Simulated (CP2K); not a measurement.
# BNH6O3 (SMILES [NH3+][B-](O)(O)O): GFN1-xTB

Aim: the energy difference between two shapes of BNH6O3 at GFN1-xTB, from 2 runs. 

Program for the calculation: CP2K 2026.2.

**1. Starting point**

The species is BNH6O3 (11 atoms), meant as a singlet with charge 0. SMILES: `[NH3+][B-](O)(O)O`. Geometry: a rough force-field guess. This is one conformer, not always the lowest.

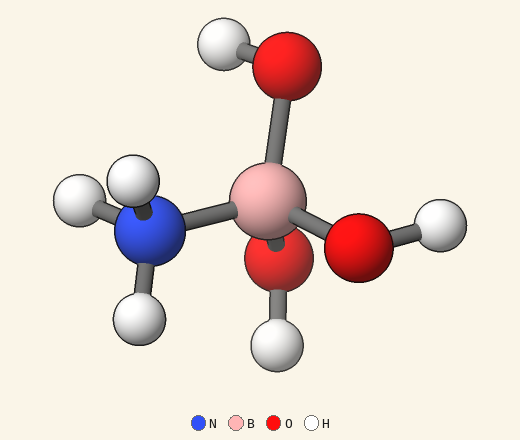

Viewed from a chosen angle; nitrogen blue, boron pink, oxygen red, hydrogen white.

**2. Energy and gradient at GFN1-xTB**

The input, mol.inp:

```
&FORCE_EVAL
   METHOD QUICKSTEP
   &DFT
      CHARGE 0
      MULTIPLICITY 1
      # Quickstep
      &QS
         METHOD XTB
         EPS_DEFAULT 1.0E-10
         &XTB
            GFN_TYPE 1
            CHECK_ATOMIC_CHARGES F
         &END XTB
      &END QS
      &POISSON
         PERIODIC NONE
         POISSON_SOLVER ANALYTIC
      &END POISSON
      # self-consistent field
      &SCF
         SCF_GUESS ATOMIC
         EPS_SCF 1.0E-06
         MAX_SCF 100
         ADDED_MOS 2
         &DIAGONALIZATION
            ALGORITHM STANDARD
         &END DIAGONALIZATION
         &MIXING
            METHOD BROYDEN_MIXING
            ALPHA 0.3
            NBUFFER 8
         &END MIXING
         &SMEAR ON
            METHOD FERMI_DIRAC
            ELECTRONIC_TEMPERATURE [K] 300
         &END SMEAR
      &END SCF
      # extra output
      &PRINT
         &MOMENTS
            PERIODIC F
            REFERENCE COM
            MAX_MOMENT 1
         &END MOMENTS
         &MO ON
            ENERGIES T
            OCCUPATION_NUMBERS T
            NDIGITS 6
            &EACH
               QS_SCF 0
            &END EACH
            ADD_LAST NUMERIC
         &END MO
         &HIRSHFELD OFF
         &END HIRSHFELD
      &END PRINT
   &END DFT
   &SUBSYS
      &CELL
         ABC [angstrom] 11.3 11.3 10.4
         PERIODIC NONE
      &END CELL
      &COORD
         N      4.584350     6.029950     5.092550
         B      6.030150     5.715250     5.122250
         O      6.305450     5.048050     6.389950
         O      6.913750     6.963850     5.018250
         O      6.369050     4.811750     3.978050
         H      4.321050     6.794950     5.821250
         H      3.988950     5.219550     5.251250
         H      4.330550     6.491350     4.139550
         H      7.311050     4.853950     6.421950
         H      6.672950     7.323250     4.140450
         H      5.859250     3.976750     4.176950
      &END COORD
   &END SUBSYS
   &PRINT
      &FORCES ON
      &END FORCES
   &END PRINT
&END FORCE_EVAL

&GLOBAL
   PROJECT_NAME mol
   RUN_TYPE ENERGY_FORCE
   PRINT_LEVEL MEDIUM
&END GLOBAL
```

Launch:

```console
$ OMP_NUM_THREADS=1 cp2k.psmp mol.inp > mol.out
```

Log:

```text
CP2K| version string:                                       CP2K version 2026.2
[...]
 GLOBAL| Method name                                                        CP2K
[...]
 GLOBAL| Run type                                                   ENERGY_FORCE
[...]
                             - Atoms:                                         11
[...]
                             - Spherical basis functions:                     32
[...]
 Number of electrons:                                                         32
[...]
     1 NoMix/Diag. 0.30E+00    0.0     0.92985458       -21.7146542655 -2.17E+01
[...]
    40 Broy./Diag. 0.30E+00    0.0     0.00000085       -22.0545107975  1.14E-06
  *** SCF run converged in    40 steps ***
[...]
  Fermi energy:                                                -0.23162046210772
[...]
 TB_DIPOLE| Moment [Debye]         -6.18472873       0.57225458      -0.82902934
 TB_DIPOLE| Derivative [a.u.]       0.00000000       0.00000000       0.00000000
[...]
 ENERGY| Total FORCE_EVAL ( QS ) energy [hartree]            -22.054512135279438
 FORCES| Atomic forces [hartree/bohr]
 FORCES|   Atom     x               y               z               |f|
 FORCES|      1 -8.64782817E-02  7.51272886E-02 -1.42176611E-02   1.15432857E-01
 FORCES|      2  1.04875029E-01 -9.59024869E-03  7.84853426E-03   1.05604659E-01
 FORCES|      3  3.54928667E-02 -9.56234470E-03  1.68986563E-03   3.67972508E-02
 FORCES|      4 -4.11365160E-02 -1.15687990E-02 -1.91437742E-02   4.68245038E-02
 FORCES|      5 -3.52874576E-02 -1.74486569E-02  1.11662441E-02   4.09187646E-02
 FORCES|      6  1.64992831E-02 -3.70170460E-02 -2.82163598E-02   4.93826994E-02
 FORCES|      7  7.82517149E-03  5.04385013E-03 -1.48003687E-03   9.42678323E-03
 FORCES|      8  1.21027976E-02 -2.59168832E-02  4.11641856E-02   5.01263675E-02
 FORCES|      9 -4.84537972E-02  1.10041946E-02 -1.98025467E-03   4.97270970E-02
 FORCES|     10  1.31858342E-02 -1.95844948E-03  1.30809371E-02   1.86765271E-02
 FORCES|     11  2.13750708E-02  2.18870947E-02 -9.91168012E-03   3.21586686E-02
 FORCES| Sum    -4.78783679E-16 -2.01227923E-16 -3.40005801E-16
 FORCES| Total atomic force                                       6.20749896E-16
[...]
```

It took 0.3 s on 1 thread of Arm Neoverse V2, shared host.

**3. The distorted shape at the same level**

The input, job.inp:

```
&GLOBAL
 PROJECT_NAME job
 RUN_TYPE ENERGY_FORCE
 PRINT_LEVEL MEDIUM
&END
&FORCE_EVAL
 METHOD QS
 &DFT
  CHARGE 0
  MULTIPLICITY 1
  &QS
   METHOD XTB
   EPS_DEFAULT 1.0E-10
   &XTB
    GFN_TYPE 1
    CHECK_ATOMIC_CHARGES F
   &END
  &END
  &POISSON
   PERIODIC NONE
   POISSON_SOLVER ANALYTIC
  &END
  &SCF
   SCF_GUESS ATOMIC
   EPS_SCF 1.0E-06
   MAX_SCF 100
   ADDED_MOS 2
   &DIAGONALIZATION
    ALGORITHM STANDARD
   &END
   &MIXING
    METHOD BROYDEN_MIXING
    ALPHA 0.3
    NBUFFER 8
   &END
   &SMEAR ON
    METHOD FERMI_DIRAC
    ELECTRONIC_TEMPERATURE [K] 300
   &END
  &END
  &PRINT
   &MOMENTS
    PERIODIC F
    REFERENCE COM
    MAX_MOMENT 1
   &END
   &MO ON
    ENERGIES T
    OCCUPATION_NUMBERS T
    NDIGITS 6
    &EACH
     QS_SCF 0
    &END
    ADD_LAST NUMERIC
   &END
   &HIRSHFELD OFF
   &END
  &END
 &END
 &SUBSYS
  &CELL
   ABC [angstrom] 11.3 11.4 10.5
   PERIODIC NONE
  &END
  &COORD
   N      4.533511     6.140122     5.124858
   B      6.024535     5.733727     5.226440
   O      6.233973     5.126854     6.476216
   O      6.881247     7.073740     5.096214
   O      6.331705     4.910515     4.016646
   H      4.340158     6.877570     5.900721
   H      4.023481     5.338386     5.307654
   H      4.261499     6.558586     4.239260
   H      7.276519     4.964934     6.483354
   H      6.606696     7.376329     4.185854
   H      5.866065     4.023671     4.171126
  &END
 &END
 &PRINT
  &FORCES ON
  &END
 &END
&END
```

Launch:

```console
$ OMP_NUM_THREADS=1 cp2k.psmp -i job.inp -o job.out
```

Log:

```text
CP2K| version string:                                       CP2K version 2026.2
[...]
 GLOBAL| Method name                                                        CP2K
[...]
 GLOBAL| Run type                                                   ENERGY_FORCE
[...]
                             - Atoms:                                         11
[...]
                             - Spherical basis functions:                     32
[...]
 Number of electrons:                                                         32
[...]
     1 NoMix/Diag. 0.30E+00    0.0     1.00100363       -21.7120293797 -2.17E+01
[...]
    33 Broy./Diag. 0.30E+00    0.0     0.00000055       -22.0572346214 -3.31E-06
  *** SCF run converged in    33 steps ***
[...]
  Fermi energy:                                                -0.22107695454645
[...]
 TB_DIPOLE| Moment [Debye]         -5.67730217      -0.14017469      -0.59670378
 TB_DIPOLE| Derivative [a.u.]       0.00000000       0.00000000       0.00000000
[...]
 ENERGY| Total FORCE_EVAL ( QS ) energy [hartree]            -22.057218427196791
 FORCES| Atomic forces [hartree/bohr]
 FORCES|   Atom     x               y               z               |f|
 FORCES|      1 -2.30822121E-02  7.81400127E-02  2.62079967E-02   8.55891885E-02
 FORCES|      2  7.01715812E-02  2.90817109E-02 -2.40754976E-02   7.96832875E-02
 FORCES|      3  5.96043345E-02 -1.82208594E-02  4.86162933E-03   6.25164926E-02
 FORCES|      4 -4.58087249E-02 -2.52410452E-02 -2.78799404E-02   5.92692224E-02
 FORCES|      5 -3.34442825E-02 -2.99257751E-02  2.18243622E-02   4.99036556E-02
 FORCES|      6  1.07139211E-02 -3.47038103E-02 -3.38037688E-02   4.96169058E-02
 FORCES|      7 -2.20461893E-02 -3.10771028E-02  7.48304696E-03   3.88306165E-02
 FORCES|      8  6.51315620E-03 -5.67056731E-03  4.64571599E-03   9.80608048E-03
 FORCES|      9 -6.31679162E-02  9.43178606E-03  4.07446637E-03   6.39980117E-02
 FORCES|     10  1.69109557E-02 -5.37128505E-03  2.61075140E-02   3.15663335E-02
 FORCES|     11  2.36353762E-02  3.35569354E-02 -9.44552472E-03   4.21178924E-02
 FORCES| Sum    -2.63677968E-16  7.14706072E-16  5.10008702E-16
 FORCES| Total atomic force                                       9.16754993E-16
[...]
```

It took 0.3 s on 1 thread of Arm Neoverse V2, shared host.

**4. Summary of results**

At GFN1-xTB:

| quantity | value |
| --- | --- |
| first shape: total energy | -22.05451 Eh |
| first shape: dipole moment (from atomic charges alone) | 6.27 D |
| first shape: HOMO energy | -11.67 eV |
| first shape: LUMO energy | -5.42 eV |
| first shape: HOMO–LUMO gap | 6.24 eV |
| first shape: dispersion energy | -7.63 kJ/mol |
| first shape: largest force on an atom | 5.936 eV/Å |
| distorted shape: total energy | -22.05722 Eh |
| distorted shape: dipole moment (from atomic charges alone) | 5.71 D |
| distorted shape: HOMO energy | -11.62 eV |
| distorted shape: LUMO energy | -5.14 eV |
| distorted shape: HOMO–LUMO gap | 6.48 eV |
| distorted shape: dispersion energy | -7.64 kJ/mol |
| distorted shape: largest force on an atom | 4.401 eV/Å |
| energy change with the atoms displaced | -0.074 eV |

What this shows: With the atoms displaced the energy falls by 0.07 eV (1.7 kcal/mol). The first shape isn't relaxed at this level, so the change isn't measured from a minimum. The largest force (first shape) is 5.94 eV/Å: the shape isn't a stationary point for this species at this level. The dipole (first shape) comes from point charges on the atoms alone, without atomic dipoles, so it is partial. The dipole (distorted shape) comes from point charges on the atoms alone, without atomic dipoles, so it is partial.
